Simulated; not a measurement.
C3H8N2Si

```xyz
14

C     1.4099   -1.5513   -0.6248
N     0.7258   -0.6410   -0.0218
C    -0.0763   -0.9637    1.1737
N    -1.3172   -0.1710    1.2677
C    -1.4825    0.8676    0.5047
Si   -0.2955    1.6717   -0.8194
H     1.9712   -1.2818   -1.5274
H     1.4637   -2.6055   -0.2916
H    -0.3528   -2.0354    1.2263
H     0.5266   -0.7280    2.0714
H    -2.4333    1.4032    0.6572
H    -0.1256    0.9123   -2.1182
H    -1.0571    2.9468   -1.2025
H     1.0302    2.1466   -0.2666
```

These are results of RKS revPBE-D4/6-31G, not measurements.

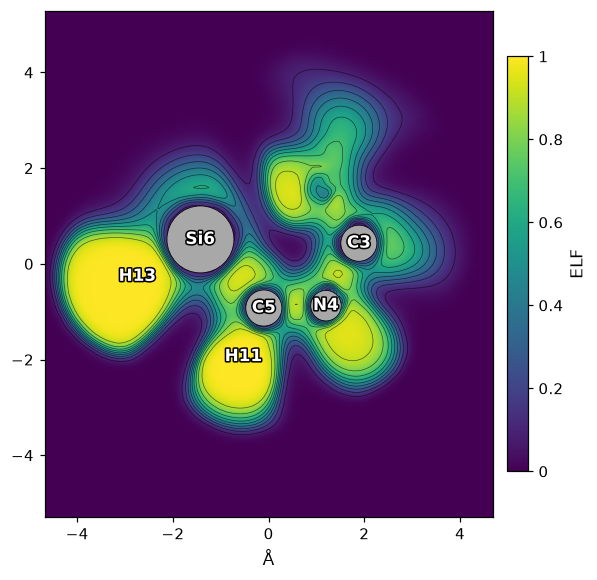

Figure 1. ELF on the plane of atoms N4, C5 and Si6. Grey discs cover the atomic cores.

Q: What does the map show?

A: The section cuts through C, N, Si and H sites. C–N (1.30 Å): the ELF peaks at about 0.90 between the atoms; a covalent bond. C–Si (1.95 Å): the ELF peaks at about 0.95 between the atoms (localised, covalent bonding). C–H (1.10 Å): the ELF climbs to about 1 towards the hydrogen, as it does in any bond to H; an ordinary covalent bond to hydrogen. C–N (1.48 Å): the ELF peaks at about 0.90 between the atoms (a covalent bond). Si–H (1.53 Å): the ELF climbs to about 1 towards the hydrogen. The ELF also peaks beside N4, away from the bonds: lone-pair regions.

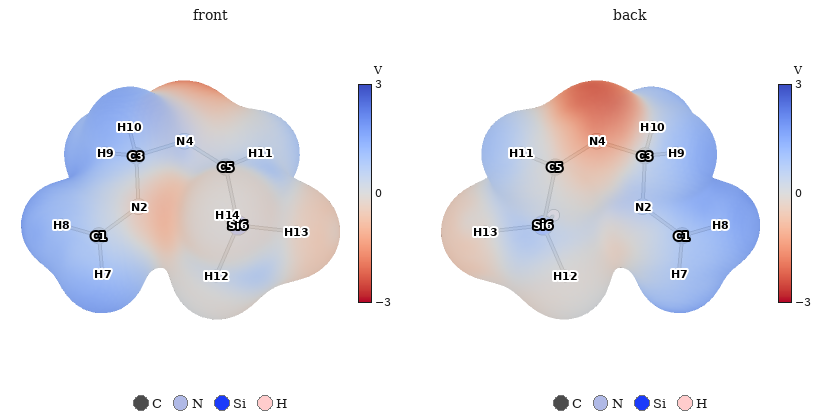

Figure 2. The electrostatic potential painted on the density surface at 0.004 e/bohr³, seen from the front and from behind; red is negative and blue positive.

Q: Describe the electrostatic potential map.

A: The most negative region (about −2.2 V) lies over N4, the most positive (about +1.6 V) over the C and H atoms. N4 is a likely acceptor of a hydrogen bond.

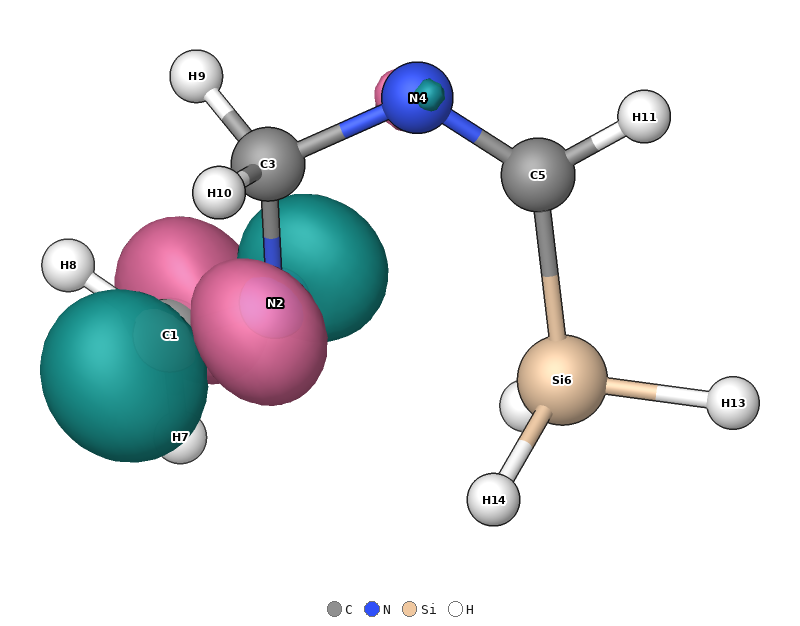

Figure 3. The LUMO at ±0.2 Å⁻³ᐟ² (teal and pink are the two phases), seen at a tilt.

Q: Describe this orbital and give its energy.

A: It lies mainly on C1 (about 45 %) and N2 (about 35 %); π-antibonding (π*) across C1–N2. Its energy is −2.03 eV.

The revPBE-D4/6-31G relaxation behind this (14 atoms in its input) took 1.7 min of wall time on one thread of Arm Neoverse V2. The command was `dft run input.yaml --threads 1 --pin off --max-ram 2048MiB --backend cpu --events-out ev --progress --plain --runs-dir out`. The host was shared, and the program was a development build.
